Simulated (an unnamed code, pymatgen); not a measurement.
# What does Co2CuSe2 look like in a diffractometer?

```cif
data_sample
_cell_length_a 3.49327
_cell_length_b 3.49327
_cell_length_c 12.42672
_cell_angle_alpha 90.0000
_cell_angle_beta 90.0000
_cell_angle_gamma 90.0000
_space_group_name_H-M_alt 'I4/mmm'
_space_group_IT_number 139
loop_
_space_group_symop_operation_xyz
  'x,y,z'
  '-x,-y,-z'
  '-y,x,z'
  'y,-x,-z'
  '-x,-y,z'
  'x,y,-z'
  'y,-x,z'
  '-y,x,-z'
  'x,-y,-z'
  '-x,y,z'
  '-y,-x,-z'
  'y,x,z'
  '-x,y,-z'
  'x,-y,z'
  'y,x,-z'
  '-y,-x,z'
  'x+1/2,y+1/2,z+1/2'
  '-x+1/2,-y+1/2,-z+1/2'
  '-y+1/2,x+1/2,z+1/2'
  'y+1/2,-x+1/2,-z+1/2'
  '-x+1/2,-y+1/2,z+1/2'
  'x+1/2,y+1/2,-z+1/2'
  'y+1/2,-x+1/2,z+1/2'
  '-y+1/2,x+1/2,-z+1/2'
  'x+1/2,-y+1/2,-z+1/2'
  '-x+1/2,y+1/2,z+1/2'
  '-y+1/2,-x+1/2,-z+1/2'
  'y+1/2,x+1/2,z+1/2'
  '-x+1/2,y+1/2,-z+1/2'
  'x+1/2,-y+1/2,z+1/2'
  'y+1/2,x+1/2,-z+1/2'
  '-y+1/2,-x+1/2,z+1/2'
loop_
_atom_site_label
_atom_site_type_symbol
_atom_site_fract_x
_atom_site_fract_y
_atom_site_fract_z
_atom_site_occupancy
  Se1 Se 0.500000 0.500000 0.12874 1
  Cu1 Cu 0.000000 0.000000 0.000000 1
  Co1 Co 0.500000 0.000000 0.250000 1
```

A made-up structure: cell and coordinates come from a PBEsol relaxation of a made-up starting structure.

Predict the lines for Co Kα (mean) X-rays, λ = 1.79026 Å, 10° to 80° (all lines), with isotropic B of 1.05 Å² (Se), 0.84 Å² (Cu) and 1.2 Å² (Co).

| 2θ (°) | d (Å) | I | hkl |
| --- | --- | --- | --- |
| 16.566 | 6.2134 | 25.8 | 002 |
| 30.874 | 3.3629 | 8.8 | 101 |
| 33.492 | 3.1067 | 1.4 | 004 |
| 39.169 | 2.6704 | 100.0 | 103 |
| 42.493 | 2.4701 | 12.1 | 110 |
| 45.905 | 2.2954 | 59.3 | 112 |
| 51.214 | 2.0711 | 0.3 | 006 |
| 52.465 | 2.0251 | 32.1 | 105 |
| 55.158 | 1.9335 | 42.5 | 114 |
| 61.659 | 1.7466 | 40.7 | 200 |
| 64.329 | 1.6815 | 1.9 | 202 |
| 68.668 | 1.5871 | 20.7 | 116 |
| 68.888 | 1.5826 | 1.7 | 107 |
| 70.376 | 1.5533 | 12.8 | 008 |
| 70.548 | 1.5500 | 1.5 | 211 |
| 72.021 | 1.5225 | 0.3 | 204 |
| 75.523 | 1.4617 | 24.9 | 213 |

The strongest lines are 103 at 39.17°, 112 at 45.91° and 114 at 55.16°. Calculated with pymatgen: kinematic powder X-ray diffraction, neutral independent atoms without anomalous dispersion, Lorentz-polarisation factor of an unpolarised beam without monochromator.

Intensity goes as |F|² × multiplicity × Lorentz-polarisation factor, with F = Σ f exp(−B s²) × Σ exp 2πi(hx + ky + lz) over the elements, s = sin θ/λ (f in electrons):

| hkl | s (Å⁻¹) | Se: f·T × phase sum | Cu: f·T × phase sum | Co: f·T × phase sum | abs F | m | LP | I |
| --- | --- | --- | --- | --- | --- | --- | --- | --- |
| 103 | 0.187 | 26.52 × (3.02) | 23.33 × (2.00) | 20.68 × (0.00) | 126.8 | 8 | 15.1 | 100.0 |
| 114 | 0.259 | 23.02 × (-3.98) | 20.18 × (2.00) | 17.58 × (-4.00) | 121.6 | 8 | 7.0 | 42.5 |
| 006 | 0.241 | 23.83 × (0.56) | 20.95 × (2.00) | 18.32 × (-4.00) | 18.0 | 2 | 8.3 | 0.3 |

For 103, |F| is 54 % of what all atoms in phase would give; for 006 it is 9 %.

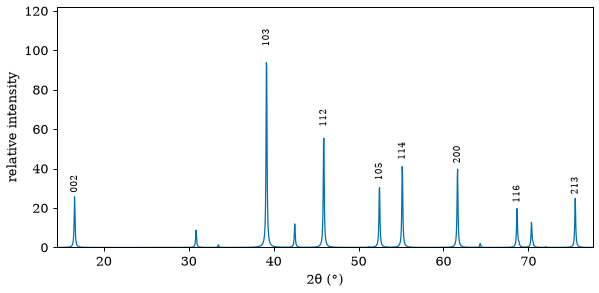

The lines, drawn with a common width; the strongest carry their indices.

Q: Which lines appear with neutrons of λ = 1.909 Å between 5° and 90°, and how strong are they (all lines; no thermal factor)?

```
2θ (°)   d (Å)      I  hkl
17.674  6.2134    1.3  002
32.978  3.3629    4.3  101
35.786  3.1067    0.9  004
41.885  2.6704  100.0  103
45.464  2.4701   38.7  110
49.144  2.2954   27.8  112
54.885  2.0711    1.0  006
56.242  2.0251   48.3  105
59.165  1.9335   24.9  114
66.252  1.7466   50.1  200
69.175  1.6815    0.5  202
73.944  1.5871   23.6  116
74.187  1.5826    2.9  107
75.829  1.5533   20.6  008
76.019  1.5500    2.2  211
77.647  1.5225    1.0  204
81.535  1.4617   73.9  213
```

The strongest lines are 103 at 41.88°, 213 at 81.53° and 200 at 66.25°. These are simulated lines (pymatgen; kinematic powder neutron diffraction, constant wavelength, bound coherent scattering lengths of natural elements, Lorentz factor 1/(sin² θ cos θ), nuclear scattering alone).

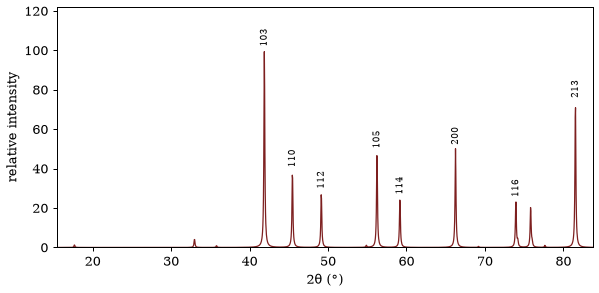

The lines, drawn with a common width; the strongest carry their indices.

Scattering powers: Se Z = 34, b = 7.97 fm, Cu Z = 29, b = 7.718 fm and Co Z = 27, b = 2.49 fm.

Wall times of the underlying runs (Co2CuSe2), all on 4 threads of Arm Neoverse V1, shared host:

| program | run | level | atoms | k-mesh | cutoff | wall time |
| --- | --- | --- | --- | --- | --- | --- |
| pymatgen | X-ray powder pattern | – | – | – | – | 1.3 s |
| pymatgen | neutron powder pattern | – | – | – | – | 1.3 s |
| unnamed code | cell relaxation | PBEsol, spin-polarised | 5 | 11×11×11 | 420 eV | 2.4 min |

[Logs are printed without paths, hosts, clocks, repeated set-up lines and the standing remarks that a program may print on its own settings, such as how far it seeks lower states.]

[A formula made up here can match a known compound.]
